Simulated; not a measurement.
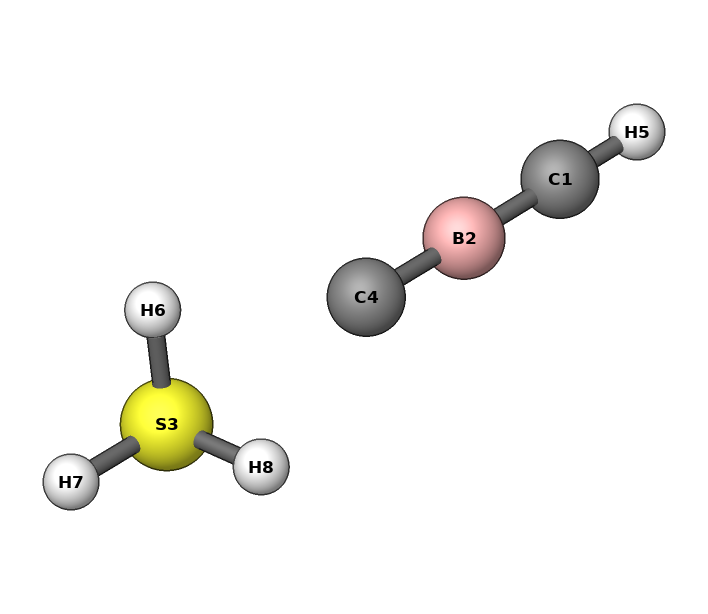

The questions are on Mulliken charges. Charge +1, singlet. The computed structure is the end point of a PBE-D4/def2-SVP optimisation. No frequency run is at hand to confirm it as a minimum. Properties computed with RKS PBE-D4/def2-SVP.

List the Mulliken charges.

```tsv
atom	value (e)
C1	0.26
B2	−0.27
S3	0.34
C4	−0.01
H5	0.15
H6	0.19
H7	0.14
H8	0.19
```

Mulliken values depend strongly on the basis set and can even reverse the polarity of a bond.

The run behind this (8 atoms in its input) took 24 s (wall time) on 2 threads of Arm Neoverse V1. The host was shared with other jobs. The program was a development build.
